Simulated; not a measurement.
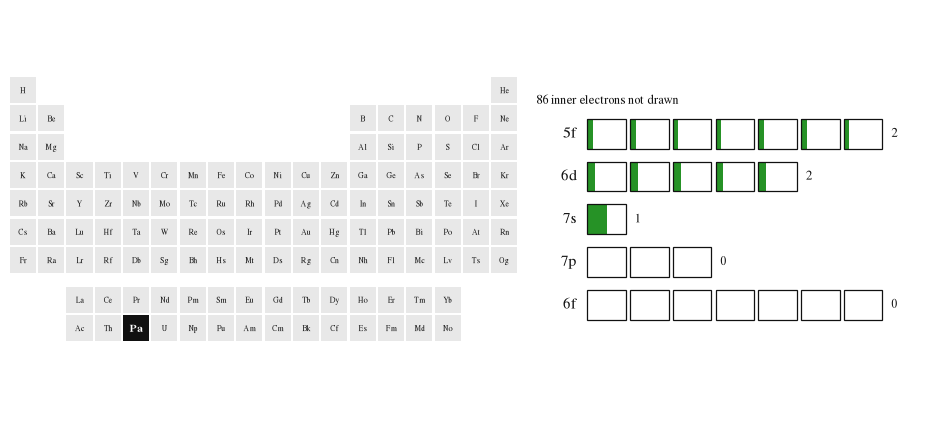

*Left, the place of protactinium in the periodic table; right, the outer shells as the input fills them: a box for each of the 2l + 1 orbitals, shaded by the share of the shell that is filled, with the electron count at the right.*

## Atomic calculation, with input and output: Pa

System: the neutral protactinium atom in the configuration [Rn] 5f2 6d2 7s1 (open shells shared over both j by 2j + 1).
Method: Dirac Kohn-Sham, HCTH/407, spin-unpolarised, spherical densities, finite nucleus (the in-house radial solver).

### The input
```
Z 91
configuration [Rn] 5f2 6d2 7s1 7p0 6f0
relativity Dirac
functional hcth_407
spin unpolarised
j_filling average
nucleus finite rms 5.6995 fm
c 137.035999084
```

Energies in input and log are in hartree, lengths in bohr (the nuclear radius in fm).

### Output
```
1s1/2   1   2.0000       -4138.07016714
2s1/2   1   2.0000        -770.22311932
2p1/2   1   2.0000        -743.36496334
2p3/2   1   4.0000        -610.17829266
3s1/2   1   2.0000        -193.79196662
3p1/2   1   2.0000        -181.39351077
3p3/2   1   4.0000        -150.78140841
3d3/2   1   4.0000        -130.75794744
3d5/2   1   6.0000        -124.49780332
4s1/2   1   2.0000         -49.02766842
4p1/2   1   2.0000         -43.42322625
4p3/2   1   4.0000         -35.47345395
4d3/2   1   4.0000         -26.43548166
4d5/2   1   6.0000         -24.96539874
4f5/2   1   6.0000         -13.07753847
4f7/2   1   8.0000         -12.69762994
5s1/2   1   2.0000         -10.79010063
5p1/2   1   2.0000          -8.62544740
5p3/2   1   4.0000          -6.76853493
5d3/2   1   4.0000          -3.58136127
5d5/2   1   6.0000          -3.30622972
5f5/2   1   0.8571          -0.08769730
5f7/2   1   1.1429          -0.06134184
6s1/2   1   2.0000          -1.65189096
6p1/2   1   2.0000          -1.03201330
6p3/2   1   4.0000          -0.73115690
6d3/2   1   0.8000          -0.08310817
6d5/2   1   1.2000          -0.06702534
7s1/2   1   1.0000          -0.14067386
7p1/2   1   0.0000          -0.05594391
7p3/2   1   0.0000          -0.04123566
6f5/2   1   0.0000           0.00027128
6f7/2   1   0.0000           0.00027128
Etot -27300.505518171994
Ekin 33188.96238198734
Encl -70227.97398800301
Eh 10222.024953136684
Exc -483.51886529300884
err 1.7761370362207053e-08
it 15
```

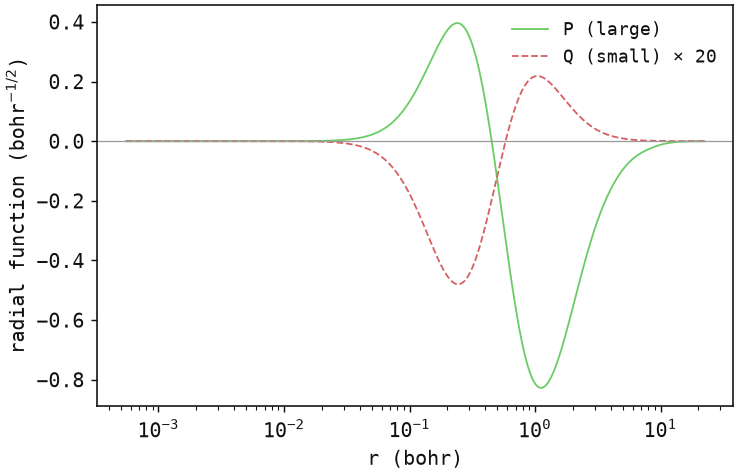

*The large and small radial components of the 5f7/2 spinor.*

The spinor has κ = −4: the large component has l = 3 and 1 radial node (r = 0.452 bohr), the small one has l = 4. The small component carries 0.025 % of the norm; ⟨r⟩ = 1.65 bohr and the eigenvalue is −1.67 eV.

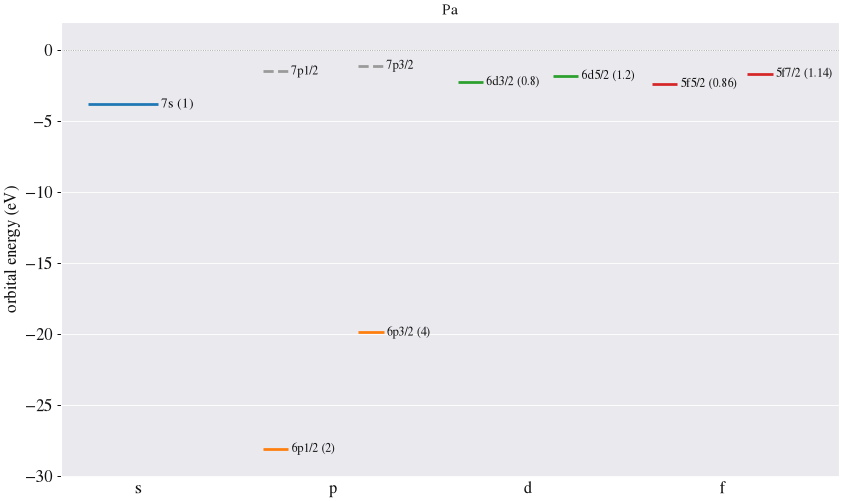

*The outer levels are drawn by angular momentum (occupations in brackets, the lower j at the left of each column, empty levels dashed).*

The highest occupied level is 5f7/2 at −1.67 eV. From the top down the occupied levels run 5f7/2 (−1.67 eV), 6d5/2 (−1.82 eV), 6d3/2 (−2.26 eV), 5f5/2 (−2.39 eV), 7s (−3.83 eV), 6p3/2 (−19.9 eV), 6p1/2 (−28.1 eV). The lowest empty level drawn is 7p1/2 at −1.52 eV. Spin-orbit splittings: 7p 0.400 eV, 6d 0.438 eV, 5f 0.717 eV, 6p 8.19 eV.

### Summary

- outcome: converged
- total energy: −27300.5055 hartree
- kinetic energy: 33188.9624 hartree
- electron–nucleus energy: −70227.9740 hartree
- Hartree energy: 10222.0250 hartree
- exchange–correlation energy: −483.518865 hartree
- radius at density 0.001 e/bohr³: 5.27 bohr
- SCF iterations: 15
- hardware: 1 CPU thread, shared host

Time and hardware: the run behind this needed 0.33 s of wall time on one thread (processor not recorded).
